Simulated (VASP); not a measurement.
# LaGe3Ir with rev-vdW-DF2: from relaxation to properties

Wanted: the relaxed cell of LaGe3Ir and its properties. The steps: relaxing cell and atoms (rev-vdW-DF2), single point with fields (rev-vdW-DF2), band structure (rev-vdW-DF2), density of states (rev-vdW-DF2), zone-centre phonons (rev-vdW-DF2) and independent-particle dielectric function (rev-vdW-DF2). The start is a computed cell from the Materials Project.

Method: rev-vdW-DF2; plane waves and PAW (La, Ge_d, Ir), in VASP 6.6.1.

### Step 1. Starting point

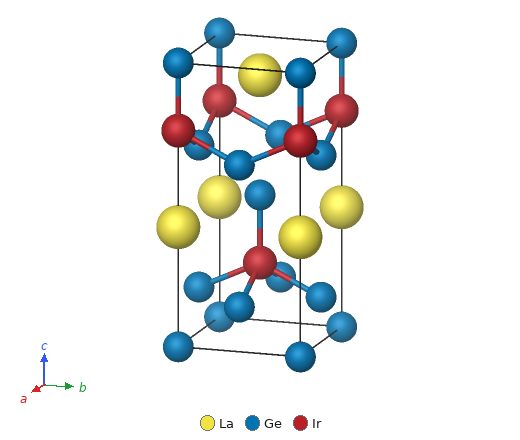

The starting structure, seen slightly off an axis (lanthanum yellow, germanium blue, iridium red). This picture shows the conventional cell, with its axes. Bonds to atoms that aren't drawn are left out. Some periodic images of atoms are drawn too.

Structure file:

```
La Ge Ir
1.0
     0.00000   -4.44723    0.00000
    -4.44723    0.00000    0.00000
     2.22362   -2.22362   -5.05176
La Ge Ir
1 3 1
Direct
  0.57853 0.42147 0.84295
  0.34263 0.15737 0.31474
  0.84263 0.65737 0.31474
  0.00049 0.99951 0.99903
  0.23877 0.76123 0.52246
```

### Step 2. Relaxing cell and atoms (rev-vdW-DF2)

The start need not lie at this functional's minimum. ISIF = 3 frees volume, shape and positions, and EDIFFG sets the threshold on forces and stress at which the search stops. rev-vdW-DF2 revises the exchange of vdW-DF2 for solids. LUSE_VDW switches on a nonlocal correlation term for dispersion.

Input file INCAR:

```
SYSTEM = LaGe3Ir
PREC = Accurate
ENCUT = 410
EDIFF = 1E-06
NELM = 100
ISMEAR = 0
SIGMA = 0.05
LREAL = .FALSE.
ALGO = Normal
GGA = MK
AGGAC = 0
LUSE_VDW = .TRUE.
PARAM1 = 0.1234
PARAM2 = 0.711357
ZAB_VDW = -1.8867
LASPH = .TRUE.
NBANDS = 38
LORBIT = 11
LWAVE = .FALSE.
LCHARG = .FALSE.
KPAR = 4
IBRION = 2
NSW = 60
ISIF = 3
EDIFFG = -0.01
```

Input file POSCAR:

```
LaGe3Ir
1.0
    0.0000000000     -4.4472333162      0.0000000000
   -4.4472333162      0.0000000000      0.0000000000
    2.2236166581     -2.2236166581     -5.0517630417
La Ge Ir
1 3 1
Direct
    0.5785260100      0.4214739900      0.8429479800
    0.3426279300      0.1573720700      0.3147441400
    0.8426279300      0.6573720700      0.3147441400
    0.0004854700      0.9995145300      0.9990290600
    0.2387701500      0.7612298500      0.5224597000
```

Input file KPOINTS:

```
Automatic mesh
0
Gamma
7 7 7
0 0 0
```

Potentials, in the order of the species: La, Ge_d and Ir (PBE family, release 64).

Launch:

```bash
$ mpirun -np 4 vasp_std
```

Log:

```text
[banner, memory and clock lines left out]
running    4 mpi-ranks, on    1 nodes
 distrk:  each k-point on    1 cores,    4 groups
 distr:  one band on    1 cores,    1 groups

 POSCAR found type information on POSCAR LaGeIr
 POSCAR found :  3 types and       5 ions
|                                                                             |
|               ----> ADVICE to this user running VASP <----                  |
|                                                                             |
|     You have switched on vdW-DFT.                                           |
|     This routine was written and supplied by Jiri Klimes. We recommend      |
|     that you carefully read and cite the following publications:            |
|       J. Klimes, D.R. Bowler, A. Michelides                                 |
|          J. Phys.: Cond Matt. 22 022201 (2010)                              |
|       J. Klimes, D.R. Bowler, A. Michelides                                 |
|          Phys. Rev. B. 83, 195131 (2011)                                    |
|     and references therein.                                                 |
|                                                                             |

|                                                                             |
|               ----> ADVICE to this user running VASP <----                  |
|                                                                             |
|     You enforced a specific xc type in the INCAR file but a different       |
|     [... a line on the potential file left out ...]
|     I HOPE YOU KNOW WHAT YOU ARE DOING!                                     |
|                                                                             |

 LDA part: xc-table for (Slater+PW92), standard interpolation
 POSCAR, INCAR and KPOINTS ok, starting setup
 FFT: planning ... GRIDC
 FFT: planning ... GRID_SOFT
 FFT: planning ... GRID
 WAVECAR not read
 entering main loop
       N       E                     dE             d eps       ncg     rms          rms(c)
DAV:   1     0.597281847211E+03    0.59728E+03   -0.24130E+04  3368   0.345E+03
DAV:   2     0.124580217317E+03   -0.47270E+03   -0.43769E+03  3176   0.734E+02
DAV:   3    -0.233542363377E+01   -0.12692E+03   -0.11920E+03  3292   0.244E+02
DAV:   4    -0.180547482458E+02   -0.15719E+02   -0.14928E+02  4722   0.801E+01
DAV:   5    -0.188343300561E+02   -0.77958E+00   -0.77496E+00  5064   0.180E+01    0.126E+01
DAV:   6    -0.184788236388E+02    0.35551E+00   -0.97956E+00  5560   0.200E+01    0.426E+00
DAV:   7    -0.181499908349E+02    0.32883E+00   -0.35735E+00  4600   0.112E+01    0.363E+00
DAV:   8    -0.181054264887E+02    0.44564E-01   -0.37392E-01  4458   0.474E+00    0.788E-01
DAV:   9    -0.180979074032E+02    0.75191E-02   -0.15262E-01  4618   0.287E+00    0.362E-01
DAV:  10    -0.180964776823E+02    0.14297E-02   -0.16168E-02  4826   0.946E-01    0.104E-01
DAV:  11    -0.180966052195E+02   -0.12754E-03   -0.23764E-03  4760   0.271E-01    0.390E-02
DAV:  12    -0.180966047141E+02    0.50541E-06   -0.17802E-04  5312   0.118E-01    0.126E-02
DAV:  13    -0.180966080253E+02   -0.33112E-05   -0.20650E-05  4456   0.457E-02    0.528E-03
DAV:  14    -0.180966076174E+02    0.40790E-06   -0.15229E-06  3066   0.161E-02
   1 F= -.18096608E+02 E0= -.18095454E+02  d E =-.180966E+02
 curvature:   0.00 expect dE= 0.000E+00 dE for cont linesearch  0.000E+00
 trial: gam= 0.00000 g(F)=  0.185E-02 g(S)=  0.833E-03 ort = 0.000E+00 (trialstep = 0.100E+01)
 search vector abs. value=  0.268E-02
 bond charge predicted
       N       E                     dE             d eps       ncg     rms          rms(c)
DAV:   1    -0.181077549483E+02   -0.11147E-01   -0.60780E-01  4602   0.697E+00    0.666E-01
DAV:   2    -0.181002769983E+02    0.74779E-02   -0.42157E-02  4154   0.236E+00    0.316E-01
DAV:   3    -0.180982104673E+02    0.20665E-02   -0.68900E-03  5088   0.853E-01    0.158E-01
DAV:   4    -0.180976544209E+02    0.55605E-03   -0.14644E-03  4028   0.329E-01    0.502E-02
DAV:   5    -0.180976001047E+02    0.54316E-04   -0.32883E-04  4552   0.215E-01    0.257E-02
DAV:   6    -0.180975986446E+02    0.14601E-05   -0.37099E-05  4836   0.579E-02    0.146E-02
DAV:   7    -0.180975986623E+02   -0.17732E-07   -0.12386E-05  4544   0.328E-02    0.460E-03
DAV:   8    -0.180975980432E+02    0.61913E-06   -0.29795E-06  3104   0.178E-02
   2 F= -.18097598E+02 E0= -.18096472E+02  d E =-.990426E-03
[... from here on, the cycles between the ionic steps are left out ...]
   3 F= -.18097682E+02 E0= -.18096551E+02  d E =-.107416E-02
   4 F= -.18098174E+02 E0= -.18097058E+02  d E =-.492099E-03
   5 F= -.18098202E+02 E0= -.18097089E+02  d E =-.520341E-03
   6 F= -.18098230E+02 E0= -.18097121E+02  d E =-.547867E-03
   7 F= -.18098223E+02 E0= -.18097112E+02  d E =-.541347E-03
   8 F= -.18098228E+02 E0= -.18097118E+02  d E =-.546138E-03
   9 F= -.18098332E+02 E0= -.18097233E+02  d E =-.103713E-03
  10 F= -.18098337E+02 E0= -.18097236E+02  d E =-.109097E-03
  11 F= -.18098337E+02 E0= -.18097237E+02  d E =-.109127E-03
  12 F= -.18098388E+02 E0= -.18097289E+02  d E =-.513707E-04
  13 F= -.18098387E+02 E0= -.18097288E+02  d E =-.498305E-04
  14 F= -.18098388E+02 E0= -.18097289E+02  d E =-.508322E-04
  15 F= -.18098393E+02 E0= -.18097294E+02  d E =-.525439E-05
  16 F= -.18098397E+02 E0= -.18097298E+02  d E =-.959217E-05
  17 F= -.18098396E+02 E0= -.18097297E+02  d E =-.859127E-05
 curvature:  -0.12 expect dE=-0.148E-04 dE for cont linesearch -0.183E-05
 ZBRENT: bisectioning
 opt :   0.6533  next Energy=   -18.098399 (dE=-0.111E-04)
 bond charge predicted
       N       E                     dE             d eps       ncg     rms          rms(c)
DAV:   1    -0.180983993624E+02   -0.28043E-05   -0.78509E-05  4128   0.952E-02    0.100E-02
DAV:   2    -0.180983980232E+02    0.13391E-05   -0.10538E-05  4020   0.467E-02    0.532E-03
DAV:   3    -0.180983972852E+02    0.73801E-06   -0.16093E-06  2824   0.156E-02
  18 F= -.18098397E+02 E0= -.18097298E+02  d E =-.941454E-05
 curvature:  -0.17 expect dE=-0.150E-05 dE for cont linesearch -0.146E-07
 trial: gam= 0.17402 g(F)=  0.837E-05 g(S)=  0.596E-06 ort = 0.180E-05 (trialstep = 0.930E+00)
 search vector abs. value=  0.107E-04
 reached required accuracy - stopping structural energy minimisation
```

The job ended after 13 min (4 MPI ranks of Intel Xeon Platinum 8259CL at 2.50GHz (Skylake/Cascade Lake), shared host; peak memory 1.9 GiB; 51 min of CPU time).

The logs omit lines about the potential files and the build; timing stands in the text.

OUTCAR, selected parts (step 2):

```text
ion  position               nearest neighbor table
   1  0.579  0.421  0.843-   4 3.24   4 3.24   4 3.24   4 3.24   3 3.26   2 3.26   2 3.26   3 3.26
                             5 3.43   5 3.54   5 3.54   5 3.54   5 3.54
   2  0.343  0.157  0.315-   5 2.46   5 2.46   4 2.74   4 2.74   1 3.26   1 3.26
   3  0.843  0.657  0.315-   5 2.46   5 2.46   4 2.74   4 2.74   1 3.26   1 3.26
   4  0.000  1.000  0.999-   5 2.41   2 2.74   3 2.74   3 2.74   2 2.74   1 3.24   1 3.24   1 3.24
                             1 3.24
   5  0.239  0.761  0.522-   4 2.41   2 2.46   3 2.46   3 2.46   2 2.46   1 3.43   1 3.54   1 3.54
                             1 3.54   1 3.54

  LATTYP: Found a body centered tetragonal cell.
 ALAT       =     4.4472333162
 C/A-ratio  =     2.2718677805

 Subroutine GETGRP returns: Found  8 space group operations
 (whereof  8 operations were pure point group operations)

The static configuration has the point symmetry C_4v.

 Found     40 irreducible k-points:

   k-points           NKPTS =     40   k-points in BZ     NKDIM =     40   number of bands    NBANDS=     38

   dimension x,y,z NGX =    30 NGY =   30 NGZ =   40
   dimension x,y,z NGXF=    60 NGYF=   60 NGZF=   80

   ENCUT  =  410.0 eV  30.13 Ry    5.49 a.u.   7.34  7.34  9.82*2*pi/ulx,y,z

   NELECT =      62.0000    total number of electrons

 k-points in reciprocal lattice and weights: Automatic mesh
   0.00000000  0.00000000  0.00000000       0.003
   0.14285714  0.00000000 -0.00000000       0.023
   0.28571429  0.00000000  0.00000000       0.023
   0.42857143  0.00000000 -0.00000000       0.023
   0.14285714  0.14285714  0.00000000       0.012
   0.28571429  0.14285714  0.00000000       0.047
   0.42857143  0.14285714  0.00000000       0.047
  -0.42857143  0.14285714  0.00000000       0.047
  -0.28571429  0.14285714 -0.00000000       0.047
[...]
0.00000000  0.00000000  0.42857143       0.006
  -0.14285714  0.00000000  0.42857143       0.012

 average (electrostatic) potential at core
       1 -95.8263       2 -70.8251       3 -70.8251       4 -70.6671       5 -50.0811

 E-fermi :   8.1897

 k-point     1 :       0.0000    0.0000    0.0000
  band No.  band energies     occupation
    ...
     28       5.6006      2.00000
     29       6.7694      2.00000
     30       6.7694      2.00000
     31       8.1796      1.22427
     32       8.1796      1.22427
     33       9.4484      0.00000
     34       9.5318      0.00000
     35      10.0721      0.00000
     36      10.0872      0.00000
     37      10.0872      0.00000
    ...

 k-point     2 :       0.1429    0.0000   -0.0000
  band No.  band energies     occupation
    ...
     28       5.6275      2.00000
     29       6.7611      2.00000
     30       6.8085      2.00000
     31       7.5164      2.00000
     32       7.9028      2.00000
     33       9.5513      0.00000
     34       9.7853      0.00000
     35      10.0660      0.00000
     36      10.0687      0.00000
     37      10.1177      0.00000
    ...

 k-point     3 :       0.2857    0.0000    0.0000
  band No.  band energies     occupation
    ...
     28       5.9040      2.00000
     29       6.4883      2.00000
     30       6.5570      2.00000
     31       7.3897      2.00000
     32       7.9587      2.00000
     33       9.6055      0.00000
     34       9.9808      0.00000
     35      10.0501      0.00000
     36      10.1081      0.00000
     37      10.1622      0.00000
    ...

Total vdW correction in eV:      9.3621781

  Total        0.0053906      0.0053906      0.0019017      0.0000000      0.0000000      0.0000000
  in kB        0.0864141      0.0864141      0.0304847      0.0000000      0.0000000      0.0000000
  external PRESSURE =       0.0677710 kB  Pullay stress =       0.0000000 kB

  energy-cutoff  :      410.00
  volume of cell :       99.95
      direct lattice vectors                 reciprocal lattice vectors
     0.000000000 -4.449680372  0.000000000     0.000000000 -0.224735243  0.099051485
    -4.449680372  0.000000000  0.000000000    -0.224735243  0.000000000 -0.099051485
     2.224840186 -2.224840186 -5.047879881    -0.000000000  0.000000000 -0.198102971

 POSITION                                       TOTAL-FORCE (eV/Angst)
 -----------------------------------------------------------------------------------
     -0.00000     -4.44968     -4.24563         0.000000     -0.000000      0.009987
      0.00000     -2.22484     -1.58330         0.000000     -0.000000     -0.004426
     -2.22484     -4.44968     -1.58330         0.000000      0.000000     -0.004426
      0.00000     -4.44968     -0.00531        -0.000000      0.000000     -0.004691
     -2.22484     -2.22484     -2.64755        -0.000000      0.000000      0.003555
 -----------------------------------------------------------------------------------
    total drift:                                0.000488     -0.000487     -0.002100

  FREE ENERGIE OF THE ION-ELECTRON SYSTEM (eV)
  ---------------------------------------------------
  free  energy   TOTEN  =       -18.0983972852 eV

  energy  without entropy=      -18.0961987354  energy(sigma->0) =      -18.09729801

Total vdW correction in eV:      9.3621732

 reached required accuracy - stopping structural energy minimisation

 total charge
# of ion       s       p       d       f       tot
--------------------------------------------------
    1        1.996   5.638   0.692   0.170   8.496
    2        1.161   1.164  10.065   0.000  12.390
    3        1.161   1.164  10.065   0.000  12.390
    4        1.156   1.213  10.051   0.000  12.420
    5        0.668   0.658   7.200   0.000   8.526
--------------------------------------------------
tot          6.142   9.837  38.073   0.170  54.222

[... 3 further parts left out ...]
```

CONTCAR:

```
LaGe3Ir
   1.00000000000000
     0.0000000000000000   -4.4496803717598246    0.0000000000000000
    -4.4496803717598246    0.0000000000000000    0.0000000000000000
     2.2248401858799123   -2.2248401858799123   -5.0478798810078205
  La              Ge              Ir
     1     3     1
Direct
     0.5794644708758646    0.4205355291241356    0.8410710582482640
     0.3431712887268906    0.1568287112731094    0.3136574225462187
     0.8431712887268907    0.6568287112731093    0.3136574225462187
     0.9994738648545892    0.0005261351454107    0.0010522702908215
     0.2377565768157619    0.7622434231842382    0.5244868463684763
```

The PAW data sets were made with PBE, which is usual practice but a small mismatch for other functionals. The run keeps the 8 symmetry operations of its start, so it cannot find a distortion of lower symmetry.

The steps of the relaxation:

```csv
step,energy less that of the first step (eV),largest force (eV/Å),pressure (GPa),volume (Å³)
1,0.0000,0.1457,0.24,99.91
2,-0.0010,0.0618,-0.23,100.35
3,-0.0011,0.0622,-0.20,100.27
4,-0.0016,0.0429,0.04,100.05
5,-0.0016,0.0403,0.03,100.03
6,-0.0016,0.0363,0.12,99.97
7,-0.0016,0.0405,-0.01,99.99
8,-0.0016,0.0376,0.08,99.98
9,-0.0017,0.0185,-0.08,100.03
10,-0.0017,0.0226,0.00,100.02
11,-0.0017,0.0207,-0.04,100.03
12,-0.0018,0.0074,0.11,99.97
13,-0.0018,0.0120,0.02,99.98
14,-0.0018,0.0080,-0.03,99.98
15,-0.0018,0.0121,0.11,99.93
16,-0.0018,0.0097,-0.08,99.95
17,-0.0018,0.0089,0.10,99.94
18,-0.0018,0.0100,0.01,99.95
```

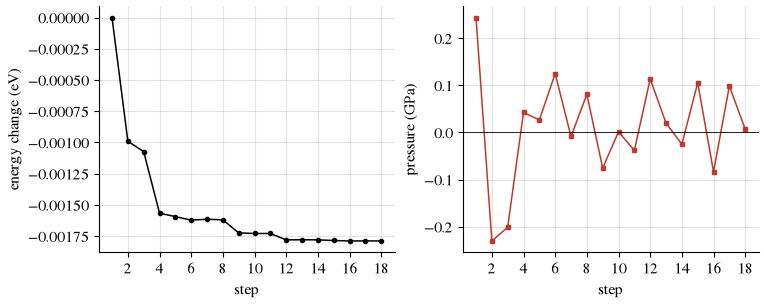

Energy and pressure along the relaxation.

```csv
"conventional cell, symmetrised",before,after,change
a (Å),4.447,4.450,+0.1 %
b (Å),4.447,4.450,+0.1 %
c (Å),10.104,10.096,-0.1 %
volume (Å³/atom),19.98,19.99,+0.0 %
```

The atoms that moved most (Å, as changes of fractional coordinates times the final cell):

```csv
atom,dx,dy,dz,length
Ir5,0.000,0.000,-0.010,0.010
Ge4,0.000,0.000,-0.010,0.010
La1,0.000,0.000,0.009,0.009
Ge2,0.000,0.000,0.005,0.005
Ge3,0.000,0.000,0.005,0.005
```

The relaxed structure:

```xyz
5
Lattice="0.0000 -4.4497 0.0000 -4.4497 0.0000 0.0000 2.2248 -2.2248 -5.0479" Properties=species:S:1:pos:R:3 pbc="T T T"
La    0.0000   -4.4497   -4.2456
Ge    0.0000   -2.2248   -1.5833
Ge   -2.2248   -4.4497   -1.5833
Ge   -2.2248   -2.2248   -5.0532
Ir   -2.2248   -2.2248   -2.6475
```

Numbers from this step:

```yaml
electrons: 62
bands: 38
irreducible_k_points: 40
symmetry_operations: 8
free_energy_toten: -18.10 eV
energy_at_zero_smearing: -18.10 eV
fermi_energy: 8.190 eV
pressure: 0.006777 GPa
metallic: yes
scf_cycles_over_all_ionic_steps: 90
```

It ends with a largest force of 0.010 eV/Å and a pressure of 0.01 GPa.

(Continued in part 2 of 5.)

[Lines on the potential files, build, host, timing and source positions are cut from VASP's logs without a mark.]

[Logs are printed without paths, hosts, clocks, repeated set-up lines and the standing remarks that a program may print on its own settings, such as how far it seeks lower states.]

[Hosts, paths, dates, database ids (printed as entryN), source tags and the programs' standing remarks are cut or masked in the printed files.]

[A measured line is paired with the nearest computed mode of its activity, which favours agreement.]

[In band tables of VASP the shares of atoms and orbitals are scaled to a sum of 1 inside the atoms' spheres.]
